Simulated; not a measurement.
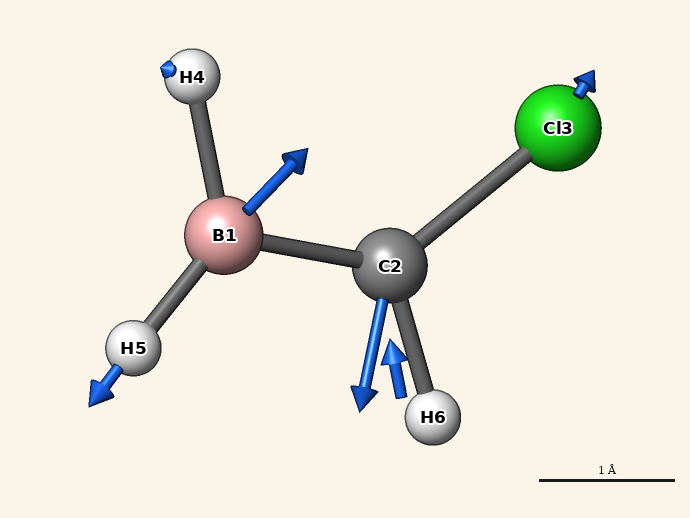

Arrows show the forces on the atoms, 0.2 Å of arrow for 1 eV/Å; forces under a tenth of the largest aren't drawn. The species has charge −1 and is a spin singlet. Level of theory: PBE0-D4/def2-TZVPPD.

### On which atom is the force largest, and how large is it?

On C2: 4.37 eV/Å.

List the force components in the frame of the picture (x right, y up, z towards the viewer), in eV/Å.

```
atom     Fx     Fy     Fz
  B1   2.30   2.37  −1.43
  C2  −0.87  −4.24   0.60
 Cl3   0.62   1.00  −0.35
  H4  −0.48   0.14   0.38
  H5  −1.13  −1.49   0.56
  H6  −0.44   2.22   0.24
```

Cost: the PBE0-D4/def2-TZVPPD run behind this (6 atoms in its input) took 1.5 s on 4 threads (processor not recorded). The program was a development build.
